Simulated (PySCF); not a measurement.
**NMR shielding calculation, with input and output: C₂H₅FGeSi**

- system: C₂H₅FGeSi, SMILES [F][GeH2][C]#C[SiH3]
- method: GIAO KT2/def2-SVPD NMR shielding, non-relativistic, IEF-PCM tetrahydrofuran (PySCF 2.14.0)

The geometry comes from this level: GFN2-xTB. It belongs to a series of runs on one base structure; here: solvent tetrahydrofuran; KT2/def2-SVPD; grid level 4; level_shift 0.3. Figures and captions count atoms from 1; the log counts them from 0 in places.

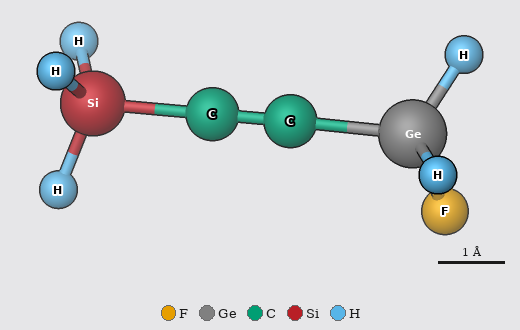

The structure as given in the input (ball-and-stick view, seen at a tilt). Sticks mark near contacts. Bond lengths as drawn: C–C 1.21 Å, C–Ge 1.90 Å, C–Si 1.86 Å, F–Ge 1.74 Å, Ge–H 1.50 Å and H–Si 1.46 Å.

## Input file
```
{"job": {"kind": "nmr", "xc": "KT2", "basis": "def2-SVPD", "solvent": "tetrahydrofuran", "pop": true, "grid": 4, "scf": {"level_shift": 0.3}}, "charge": 0, "multiplicity": 1}
F      3.190634    -0.818648    -0.187393
Ge     2.332831     0.694171    -0.046896
C      0.510244     0.226418     0.194699
C     -0.647282    -0.095730     0.347715
Si    -2.420876    -0.589361     0.581998
H      2.617207     1.367170    -1.356592
H      2.959937     1.328306     1.158742
H     -2.995961    -0.821116    -0.743865
H     -2.445873    -1.806137     1.393584
H     -3.091980     0.519582     1.264243
```

The first line tells a small driver script what to run in PySCF; the rest is the geometry in Å.

Machine: 1 CPU thread, shared host.

Launched with:
```bash
OMP_NUM_THREADS=1 python <driver script> task.json out
```

## Log
```
final grid: 223696 points
cycle   1  E = -2558.6914110733  dE = -2.847e-01  |g| = 7.244e-01  |ddm| = 5.083e+00
cycle   2  E = -2558.6751215289  dE =  1.629e-02  |g| = 9.194e-01  |ddm| = 2.124e+00
cycle   3  E = -2558.7909759853  dE = -1.159e-01  |g| = 2.518e-01  |ddm| = 6.391e-01
cycle   4  E = -2558.8040596310  dE = -1.308e-02  |g| = 6.704e-02  |ddm| = 2.951e-01
cycle   5  E = -2558.8051370665  dE = -1.077e-03  |g| = 1.310e-02  |ddm| = 1.222e-01
cycle   6  E = -2558.8052077041  dE = -7.064e-05  |g| = 3.752e-03  |ddm| = 4.241e-02
cycle   7  E = -2558.8052141735  dE = -6.469e-06  |g| = 1.855e-03  |ddm| = 1.171e-02
cycle   8  E = -2558.8052152930  dE = -1.119e-06  |g| = 6.970e-04  |ddm| = 4.383e-03
cycle   9  E = -2558.8052155299  dE = -2.369e-07  |g| = 2.978e-04  |ddm| = 1.737e-03
cycle  10  E = -2558.8052155812  dE = -5.133e-08  |g| = 1.382e-04  |ddm| = 7.725e-04
cycle  11  E = -2558.8052155937  dE = -1.243e-08  |g| = 6.357e-05  |ddm| = 4.011e-04
cycle  12  E = -2558.8052155968  dE = -3.150e-09  |g| = 3.708e-05  |ddm| = 1.924e-04
cycle  13  E = -2558.8052155977  dE = -8.949e-10  |g| = 1.859e-05  |ddm| = 1.004e-04
level shift removed, Fock matrix diagonalised once more
converged SCF energy = -2558.8052155977

GIAO shielding tensors (ppm)
atom      isotropic    diamagn.    paramagn.     s11        s22        s33       span
  0 F      410.852     471.366     -60.515    380.851    390.509    461.194     80.343
  1 Ge    1505.015    2754.185   -1249.170   1376.595   1471.102   1667.350    290.754
  2 C       98.081     269.156    -171.075      9.813     19.974    264.456    254.643
  3 C       96.577     263.180    -166.603     15.974     18.811    254.946    238.972
  4 Si     501.139     884.197    -383.058    497.458    499.607    506.353      8.895
  5 H       25.678      27.723      -2.044     19.316     20.980     36.739     17.424
  6 H       25.680      27.259      -1.579     19.318     20.980     36.741     17.423
  7 H       27.196      29.356      -2.160     23.734     25.688     32.165      8.431
  8 H       27.184      28.959      -1.775     23.775     25.698     32.079      8.304
  9 H       27.189      28.884      -1.695     23.798     25.643     32.125      8.327
```

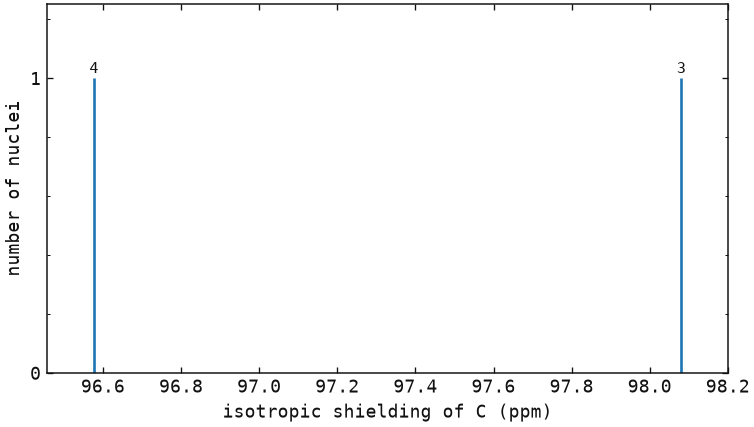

Isotropic shieldings of the carbon nuclei in this fixed geometry, labelled by atom number; shielding grows to the right, so chemical shift grows to the left. The least shielded is C4 (96.6 ppm), the most shielded C3 (98.1 ppm).

## Summary

| quantity | value |
| --- | --- |
| outcome | converged |
| total energy | −2558.805216 hartree |
| HOMO | −7.19 eV |
| LUMO | −2.10 eV |
| dipole moment | 2.98 D |
| isotropic shielding, F | 410.9 ppm |
| isotropic shielding, Ge | 1505.0 ppm |
| isotropic shielding, C | 96.6 to 98.1 ppm |
| isotropic shielding, Si | 501.1 ppm |
| isotropic shielding, H | 25.7 to 27.2 ppm |
| wall time | 56 s |
| peak memory | 0.71 GiB |

## Notes

Settings chosen away from the usual ones: solvent tetrahydrofuran; KT2/def2-SVPD; grid level 4; level_shift 0.3. Spin–orbit coupling is left out, which matters for the heavy atoms.

Hardware: one thread of Arm Neoverse N1. The machine was shared with other jobs.
